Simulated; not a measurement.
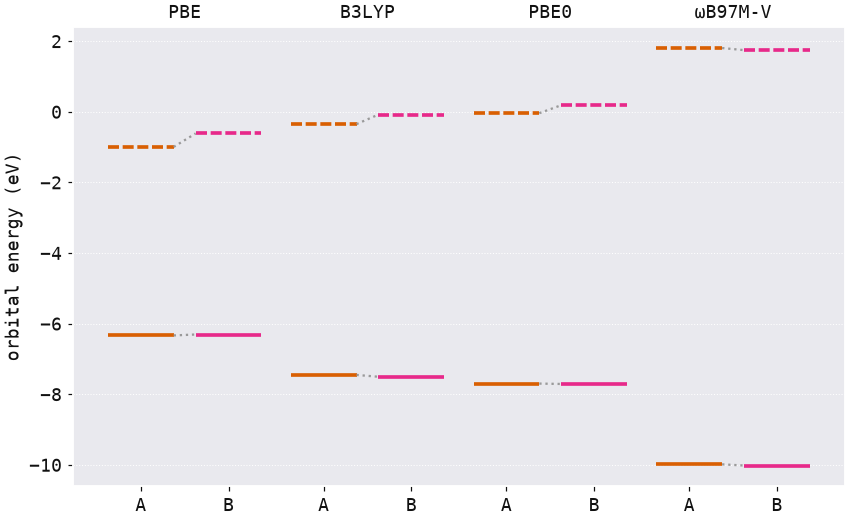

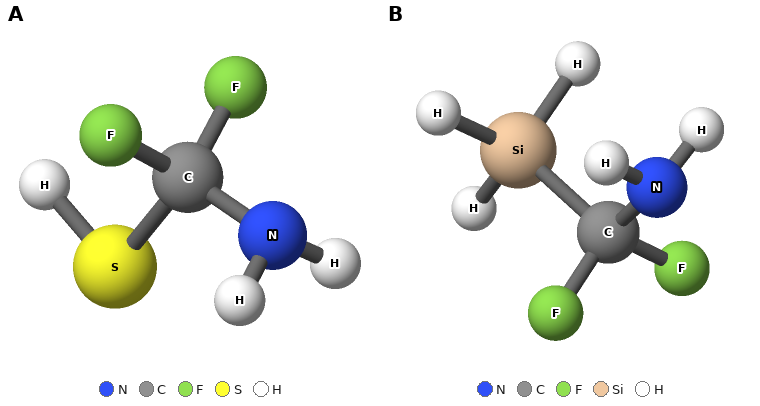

One change: A, CH₃F₂NS (SMILES NC(F)(F)S), becomes B, CH₅F₂NSi (SMILES NC(F)(F)[SiH3]). SH on C is replaced by SiH₃. HOMO (solid) and LUMO (dashed) computed in def2-TZVPP at PBE0-D4/def2-TZVP geometries, both minima by their frequencies, gas phase. Empty levels above zero depend strongly on the basis.

> What does the change do to HOMO and LUMO?

PBE: the HOMO rises by 0.03 eV, the LUMO rises by 0.38 eV, and the separation goes from 5.34 to 5.70 eV. B3LYP: the HOMO falls by 0.05 eV, the LUMO rises by 0.27 eV, and the separation goes from 7.10 to 7.43 eV. PBE0: the HOMO hardly moves, the LUMO rises by 0.23 eV, and the separation goes from 7.66 to 7.90 eV. ωB97M-V: the HOMO falls by 0.03 eV, the LUMO falls by 0.06 eV, and the separation goes from 11.79 to 11.77 eV.

> Do the functionals agree on the effect?

Not on every direction; the HOMO shift lies between −0.05 and 0.03 eV and the LUMO shift between −0.06 and 0.38 eV, while the separations themselves differ by up to 6.5 eV between functionals.
